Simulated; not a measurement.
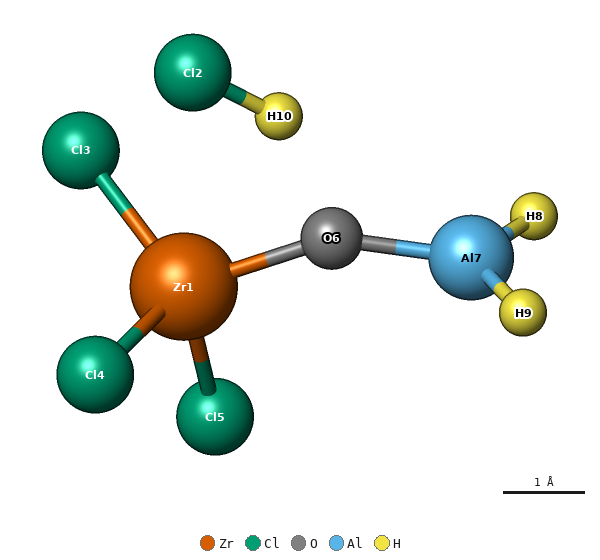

**Figure 1.** The input geometry (ball-and-stick view, seen at a tilt; atoms are numbered from 1 in the order of the input). Sticks mark near contacts. Bond lengths as drawn: Al–H 1.59 Å, Al–O 1.76 Å, Cl–H 1.34 Å, Cl–Zr 2.35 Å and O–Zr 2.02 Å.

**Run report: AlZrH₃Cl₄O, geometry relaxation (part 1 of 3)**

- system: AlZrH₃Cl₄O
- method: RKS PBE/def2-SVP

It belongs to a series of runs on one base structure; here: end point B relaxed. Figures and captions count atoms from 1; the log counts them from 0 in places.

## What the program printed
```
The last accepted step is kept in [file] (removed where the run ends without a failure and the disk answers)
Engine: dft, aarch64-unknown-linux-gnu
Functional definition: PBE
  parameter kappa = 0.804
  parameter beta = 0.06672455060314922
  exchange = pbe_x(kappa = kappa, mu = beta*pi^2/3)
  correlation = pbe_c(beta = beta)
1568 factors; their error is unknown
mean field evaluation 1: about -60019.5178 eV, gradient 6.6e1 eV
mean field evaluation 2: about -59865.3411 eV, gradient 2.3e2 eV
mean field evaluation 4: about -60025.4750 eV, gradient 3.1e1 eV
mean field evaluation 8: about -60028.1361 eV, gradient 3.0e-1 eV
mean field evaluation 16: about -60028.0627 eV, gradient 9.9e-4 eV
mean field -60028.06267016 eV, -2205.9906146460 hartree, gradient 4.6e-5 eV, S^2 0.000000; 0 other end points of the search recorded, 0 dependent functions left out
the calculation of the forces begins
reference -60028.06275631 eV, -2205.9906178122 hartree; 52, 52 occupied and 98, 98 virtual orbitals, 1568 factors
relax step   1: F+E_penalty+E_count = -60028.06267016 eV  Δ(F+E_penalty+E_count) = +0.000e0 eV  max|allowed force component| = 1.265e0 eV/Å  Δτ_max = 0.0000 Å  (30 SCF iters, accepted)
these checks for a lower state are left out or cut short: starts, cluster_reference, orbital_swaps, neighbouring_geometries, increment
1568 factors; their error is unknown
mean field -60028.16686604 eV, -2205.9944437743 hartree, gradient 1.5e-5 eV, S^2 0.000000; 0 other end points of the search recorded, 0 dependent functions left out
[... from here on the field's lines of each further geometry are left out, up to the last ...]
relax step   2: F+E_penalty+E_count = -60028.16686604 eV  Δ(F+E_penalty+E_count) = -1.042e-1 eV  max|allowed force component| = 2.220e-1 eV/Å  Δτ_max = 0.1932 Å  (31 SCF iters, accepted)
relax step   3: F+E_penalty+E_count = -60028.17638719 eV  Δ(F+E_penalty+E_count) = -9.521e-3 eV  max|allowed force component| = 1.107e-1 eV/Å  Δτ_max = 0.0542 Å  (30 SCF iters, accepted)
relax step   4: F+E_penalty+E_count = -60028.18040283 eV  Δ(F+E_penalty+E_count) = -4.016e-3 eV  max|allowed force component| = 6.431e-2 eV/Å  Δτ_max = 0.0824 Å  (32 SCF iters, accepted)
relax step   5: F+E_penalty+E_count = -60028.18548928 eV  Δ(F+E_penalty+E_count) = -5.086e-3 eV  max|allowed force component| = 9.796e-2 eV/Å  Δτ_max = 0.0733 Å  (30 SCF iters, accepted)
relax step   6: F+E_penalty+E_count = -60028.18728716 eV  Δ(F+E_penalty+E_count) = -1.798e-3 eV  max|allowed force component| = 1.366e-1 eV/Å  Δτ_max = 0.1069 Å  (31 SCF iters, accepted)
relax step   7: F+E_penalty+E_count = -60028.19220201 eV  Δ(F+E_penalty+E_count) = -4.915e-3 eV  max|allowed force component| = 8.324e-2 eV/Å  Δτ_max = 0.0540 Å  (30 SCF iters, accepted)
relax step   8: F+E_penalty+E_count = -60028.19741432 eV  Δ(F+E_penalty+E_count) = -5.212e-3 eV  max|allowed force component| = 9.942e-2 eV/Å  Δτ_max = 0.1653 Å  (31 SCF iters, accepted)
relax step   9: F+E_penalty+E_count = -60028.19720344 eV  Δ(F+E_penalty+E_count) = +2.109e-4 eV  max|allowed force component| = 1.202e-1 eV/Å  Δτ_max = 0.0726 Å  (29 SCF iters, rejected (line search))
relax step  10: F+E_penalty+E_count = -60028.19939890 eV  Δ(F+E_penalty+E_count) = -1.985e-3 eV  max|allowed force component| = 5.258e-2 eV/Å  Δτ_max = 0.0352 Å  (30 SCF iters, accepted)
relax step  11: F+E_penalty+E_count = -60028.20142877 eV  Δ(F+E_penalty+E_count) = -2.030e-3 eV  max|allowed force component| = 4.822e-2 eV/Å  Δτ_max = 0.0998 Å  (31 SCF iters, accepted)
relax step  12: F+E_penalty+E_count = -60028.20283029 eV  Δ(F+E_penalty+E_count) = -1.402e-3 eV  max|allowed force component| = 1.469e-1 eV/Å  Δτ_max = 0.1439 Å  (30 SCF iters, accepted)
relax step  13: F+E_penalty+E_count = -60028.20973222 eV  Δ(F+E_penalty+E_count) = -6.902e-3 eV  max|allowed force component| = 2.041e-1 eV/Å  Δτ_max = 0.1183 Å  (30 SCF iters, accepted)
relax step  14: F+E_penalty+E_count = -60028.23645010 eV  Δ(F+E_penalty+E_count) = -2.672e-2 eV  max|allowed force component| = 1.921e-1 eV/Å  Δτ_max = 0.1950 Å  (32 SCF iters, accepted)
relax step  15: F+E_penalty+E_count = -60028.26676147 eV  Δ(F+E_penalty+E_count) = -3.031e-2 eV  max|allowed force component| = 4.443e-1 eV/Å  Δτ_max = 0.1925 Å  (36 SCF iters, accepted)
relax step  16: F+E_penalty+E_count = -60028.37066002 eV  Δ(F+E_penalty+E_count) = -1.039e-1 eV  max|allowed force component| = 2.969e-1 eV/Å  Δτ_max = 0.1900 Å  (32 SCF iters, accepted)
relax step  17: F+E_penalty+E_count = -60028.39963744 eV  Δ(F+E_penalty+E_count) = -2.898e-2 eV  max|allowed force component| = 3.561e-1 eV/Å  Δτ_max = 0.1917 Å  (32 SCF iters, accepted)
relax step  18: F+E_penalty+E_count = -60028.41633860 eV  Δ(F+E_penalty+E_count) = -1.670e-2 eV  max|allowed force component| = 1.102e-1 eV/Å  Δτ_max = 0.0616 Å  (31 SCF iters, accepted)
relax step  19: F+E_penalty+E_count = -60028.41963331 eV  Δ(F+E_penalty+E_count) = -3.295e-3 eV  max|allowed force component| = 4.486e-2 eV/Å  Δτ_max = 0.0289 Å  (31 SCF iters, accepted)
relax step  20: F+E_penalty+E_count = -60028.42206117 eV  Δ(F+E_penalty+E_count) = -2.428e-3 eV  max|allowed force component| = 6.398e-2 eV/Å  Δτ_max = 0.0328 Å  (31 SCF iters, accepted)
relax step  21: F+E_penalty+E_count = -60028.42497286 eV  Δ(F+E_penalty+E_count) = -2.912e-3 eV  max|allowed force component| = 9.652e-2 eV/Å  Δτ_max = 0.0654 Å  (32 SCF iters, accepted)
relax step  22: F+E_penalty+E_count = -60028.42668432 eV  Δ(F+E_penalty+E_count) = -1.711e-3 eV  max|allowed force component| = 8.265e-2 eV/Å  Δτ_max = 0.0409 Å  (31 SCF iters, accepted)
relax step  23: F+E_penalty+E_count = -60028.44152887 eV  Δ(F+E_penalty+E_count) = -1.484e-2 eV  max|allowed force component| = 2.948e-1 eV/Å  Δτ_max = 0.1387 Å  (33 SCF iters, accepted)
relax step  24: F+E_penalty+E_count = -60028.53975397 eV  Δ(F+E_penalty+E_count) = -9.823e-2 eV  max|allowed force component| = 8.185e-1 eV/Å  Δτ_max = 0.1709 Å  (36 SCF iters, accepted)
relax step  25: F+E_penalty+E_count = -60028.71856164 eV  Δ(F+E_penalty+E_count) = -1.788e-1 eV  max|allowed force component| = 1.196e0 eV/Å  Δτ_max = 0.1102 Å  (36 SCF iters, accepted)
relax step  26: F+E_penalty+E_count = -60028.95202471 eV  Δ(F+E_penalty+E_count) = -2.335e-1 eV  max|allowed force component| = 2.643e0 eV/Å  Δτ_max = 0.1947 Å  (35 SCF iters, accepted)
relax step  27: F+E_penalty+E_count = -60029.30151843 eV  Δ(F+E_penalty+E_count) = -3.495e-1 eV  max|allowed force component| = 8.096e-1 eV/Å  Δτ_max = 0.1999 Å  (36 SCF iters, accepted)
relax step  28: F+E_penalty+E_count = -60029.43853800 eV  Δ(F+E_penalty+E_count) = -1.370e-1 eV  max|allowed force component| = 1.038e0 eV/Å  Δτ_max = 0.2000 Å  (30 SCF iters, accepted)
relax step  29: F+E_penalty+E_count = -60029.49411008 eV  Δ(F+E_penalty+E_count) = -5.557e-2 eV  max|allowed force component| = 1.553e0 eV/Å  Δτ_max = 0.1985 Å  (36 SCF iters, accepted)
relax step  30: F+E_penalty+E_count = -60029.46956154 eV  Δ(F+E_penalty+E_count) = +2.455e-2 eV  max|allowed force component| = 8.982e-1 eV/Å  Δτ_max = 0.1539 Å  (36 SCF iters, rejected (line search))
relax step  31: F+E_penalty+E_count = -60029.56371147 eV  Δ(F+E_penalty+E_count) = -6.960e-2 eV  max|allowed force component| = 1.730e-1 eV/Å  Δτ_max = 0.0690 Å  (31 SCF iters, accepted)
relax step  32: F+E_penalty+E_count = -60029.55043624 eV  Δ(F+E_penalty+E_count) = +1.328e-2 eV  max|allowed force component| = 4.731e-1 eV/Å  Δτ_max = 0.1000 Å  (30 SCF iters, rejected (line search))
relax step  33: F+E_penalty+E_count = -60029.56734365 eV  Δ(F+E_penalty+E_count) = -3.632e-3 eV  max|allowed force component| = 1.317e-1 eV/Å  Δτ_max = 0.0385 Å  (29 SCF iters, accepted)
relax step  34: F+E_penalty+E_count = -60029.56982668 eV  Δ(F+E_penalty+E_count) = -2.483e-3 eV  max|allowed force component| = 2.208e-2 eV/Å  Δτ_max = 0.0500 Å  (30 SCF iters, accepted)
relax step  35: F+E_penalty+E_count = -60029.57124019 eV  Δ(F+E_penalty+E_count) = -1.414e-3 eV  max|allowed force component| = 5.650e-2 eV/Å  Δτ_max = 0.0732 Å  (30 SCF iters, accepted)
the calculation of the forces begins
reference -60029.57164990 eV, -2206.0460686287 hartree; 52, 52 occupied and 98, 98 virtual orbitals, 1568 factors
relax step  36: F+E_penalty+E_count = -60029.57156205 eV  Δ(F+E_penalty+E_count) = -3.219e-4 eV  max|allowed force component| = 2.798e-2 eV/Å  Δτ_max = 0.0442 Å  (29 SCF iters, accepted)
1568 factors; their error is unknown
mean field evaluation 288: about -60029.5716 eV, gradient 2.2e-3 eV
```

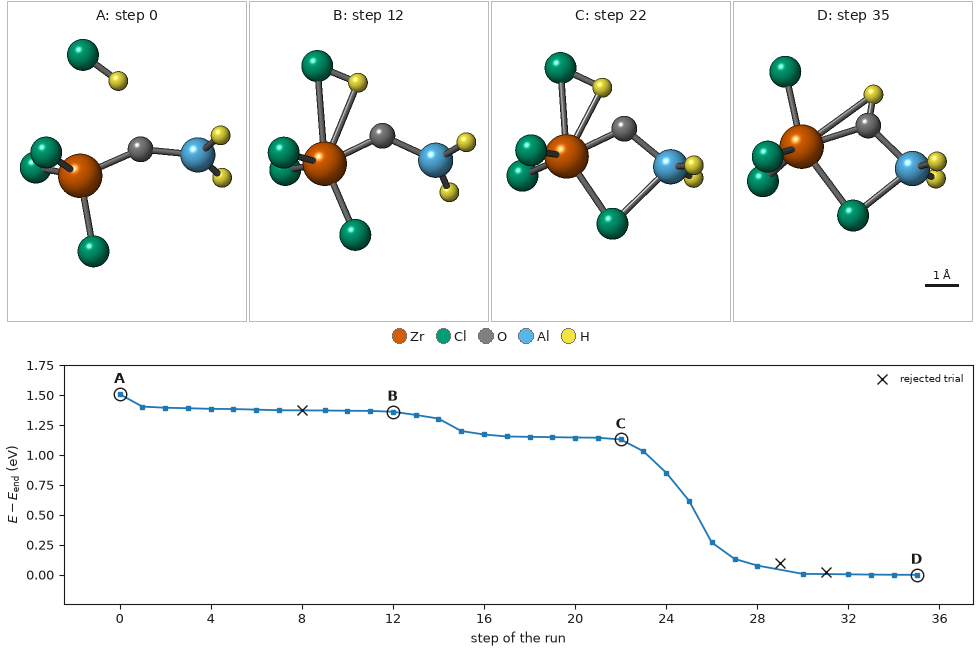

**Figure 2.** Frames of the relaxation (ball-and-stick view, seen on its broad side) above the curves, on which the letters mark them (the first geometry is step 0 here and step 1 in the log).

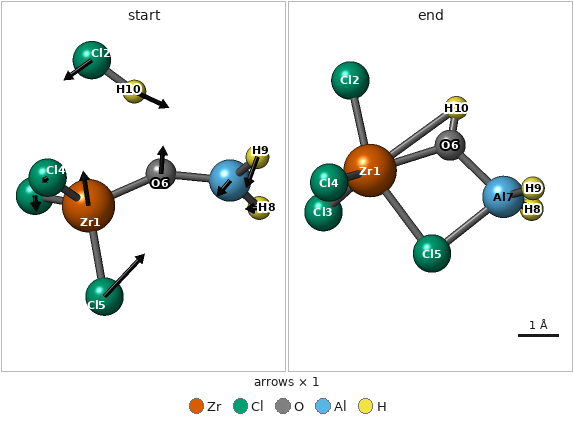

**Figure 3.** Before (left) and after (right) the relaxation, at one scale (ball-and-stick view, seen on its broad side). The black arrows give the displacements, at true length. After 35 geometry steps the energy has fallen by 1.509 eV. The largest force component goes from 1.3 to 0.028 eV/Å. The line search rejected the trial steps at points 8, 29, 31 (counted from 0) and went back. The largest move after the best rigid fit is that of Cl5, 1.49 Å. Largest moves by element: Cl 1.49 Å, H 0.98 Å, Zr 0.90 Å, O 0.73 Å, Al 0.54 Å. Distances before and after: Cl5–Al7 4.339 → 2.325 Å, Cl2–H10 1.339 → 2.771 Å, Zr1–Cl2 3.718 → 2.369 Å, O6–H10 2.204 → 0.976 Å. New bonds form: Cl5–Al7 (4.34 → 2.32 Å), O6–H10 (2.20 → 0.98 Å), Zr1–Cl2 (3.72 → 2.37 Å). Bonds break: Cl2–H10 (1.34 → 2.77 Å). Among the angles that change: Cl5–Zr1–O6 104.2° → 71.7°, Zr1–O6–Al7 149.3° → 117.3°, Cl3–Zr1–Cl5 106.9° → 92.1°. (Atoms are counted from 1 in the order of the input.)

```
mean field -60029.57156205 eV, -2206.0460654002 hartree, gradient 2.4e-5 eV, S^2 0.000000; 1 other end points of the search recorded, 0 dependent functions left out
the calculation of the forces begins
reference -60029.57164990 eV, -2206.0460686287 hartree; 52, 52 occupied and 98, 98 virtual orbitals, 1568 factors
Total energy: -60029.57164990 eV, -2206.0460686287 hartree
Atom 0 at    -0.259745     0.288344     0.168374 Å, force     0.017289     0.027981    -0.016407 eV/Å
Atom 1 at     0.189204     1.143500     2.331211 Å, force     0.011605    -0.009377    -0.005503 eV/Å
Atom 2 at     1.619177    -1.062502    -0.190791 Å, force    -0.011851     0.012358     0.014633 eV/Å
Atom 3 at    -0.184220     2.252177    -1.104133 Å, force     0.001095    -0.019456     0.010350 eV/Å
Atom 4 at    -1.652731    -0.988911    -1.673775 Å, force    -0.024327    -0.006860     0.025616 eV/Å
Atom 5 at    -2.058678    -0.422136     1.064383 Å, force     0.004130    -0.009017    -0.025689 eV/Å
Atom 6 at    -3.268145    -1.359260    -0.043408 Å, force    -0.018898    -0.009412    -0.022624 eV/Å
Atom 7 at    -3.298400    -2.903152     0.352529 Å, force     0.007149     0.018907    -0.008365 eV/Å
Atom 8 at    -4.548348    -0.458805    -0.347025 Å, force     0.017976    -0.012399     0.004570 eV/Å
Atom 9 at    -2.197113    -0.227453     2.011036 Å, force    -0.004169     0.007275     0.023419 eV/Å
Dipole moment:    -0.275923    -0.059262     0.339687 e Å
```

## Trajectory as extended XYZ (Å, eV, eV/Å), 36 frames, from step=1 to step=36
```
10
Properties=species:S:1:pos:R:3:forces:R:3 step=1 energy=-60028.06267
Zr   -0.3583   -0.0606   -0.6558   -1.2654  -0.4697   0.8811
Cl   -0.4922    1.0383    2.8938   -0.6301  -0.5355  -0.4591
Cl    1.6574   -0.9208    0.1940   -0.0307   0.0061  -0.0083
Cl   -0.3318    2.2679   -0.9541    0.0108   0.0026  -0.0031
Cl   -0.6550   -0.9981   -2.7873   -0.0035   0.0093   0.0064
O    -1.9863   -0.6531    0.3771    1.2400   0.4837  -0.7060
Al   -3.5882   -1.3710    0.3878    0.0559   0.0572   0.0038
H    -3.6757   -2.9588    0.3513    0.0062   0.0009  -0.0038
H    -4.8157   -0.3578    0.4704    0.0224  -0.0276   0.0070
H    -1.4132    0.2759    2.2912    0.5945   0.4728   0.2818
10
Properties=species:S:1:pos:R:3:forces:R:3 step=2 energy=-60028.16687
Zr   -0.3892   -0.0554   -0.5808    0.2220   0.1265   0.0061
Cl   -0.5243    0.9619    2.7346   -0.1641  -0.1181  -0.1062
Cl    1.6290   -0.9214    0.2494    0.0679  -0.0762   0.0222
Cl   -0.3465    2.2707   -0.8998   -0.0229   0.0826  -0.0242
Cl   -0.6811   -0.9831   -2.7187   -0.0593  -0.0465  -0.0470
O    -1.9512   -0.6216    0.4123   -0.0746  -0.0219   0.0724
Al   -3.5487   -1.3472    0.4099   -0.2127  -0.0940   0.0085
H    -3.6367   -2.9353    0.3650    0.0468   0.0276  -0.0074
H    -4.7825   -0.3446    0.4942    0.0431   0.0015   0.0037
H    -1.4279    0.2379    2.1024    0.1540   0.1186   0.0718
10
Properties=species:S:1:pos:R:3:forces:R:3 step=3 energy=-60028.17639
Zr   -0.3754   -0.0416   -0.5525    0.0989   0.0429  -0.0419
Cl   -0.5355    0.9658    2.7093   -0.0001  -0.0048  -0.0246
Cl    1.6378   -0.9543    0.2619   -0.0134  -0.0171  -0.0145
Cl   -0.3548    2.2898   -0.8863   -0.0004  -0.0131  -0.0138
Cl   -0.7184   -0.9843   -2.6836   -0.0048   0.0130   0.0306
O    -1.9536   -0.6215    0.4156    0.0390   0.0374   0.0600
Al   -3.5513   -1.3525    0.4031   -0.1107  -0.0523   0.0154
H    -3.6187   -2.9396    0.3527    0.0158   0.0113  -0.0133
H    -4.7763   -0.3430    0.4977    0.0086  -0.0091  -0.0022
H    -1.4129    0.2430    2.0505   -0.0330  -0.0082   0.0043
10
Properties=species:S:1:pos:R:3:forces:R:3 step=4 energy=-60028.18040
Zr   -0.3611   -0.0260   -0.5236   -0.0101  -0.0032   0.0479
Cl   -0.5282    0.9535    2.6281    0.0643   0.0528   0.0410
Cl    1.6436   -0.9863    0.2672   -0.0253   0.0100  -0.0380
Cl   -0.3488    2.3044   -0.8821    0.0206  -0.0278  -0.0211
Cl   -0.7370   -0.9713   -2.6495    0.0165   0.0226   0.0319
O    -1.9519   -0.6111    0.4319   -0.0172   0.0019   0.0145
Al   -3.5474   -1.3547    0.4101    0.0094  -0.0109  -0.0371
H    -3.5954   -2.9406    0.3420   -0.0056  -0.0028  -0.0042
H    -4.7715   -0.3465    0.5069   -0.0185  -0.0122   0.0093
H    -1.4613    0.2404    2.0373   -0.0342  -0.0303  -0.0442
```

Cost: the PBE/def2-SVP relaxation behind this (10 atoms in its input) needed 2 min (wall time) on 4 threads of Arm Neoverse V2, with a peak memory of 0.25 GiB. The command was `dft run input.yaml --threads 4 --pin off --max-ram 5120MiB --backend cpu --events-out ev --progress --plain --runs-dir out`. The host was shared, and the program was a development build.
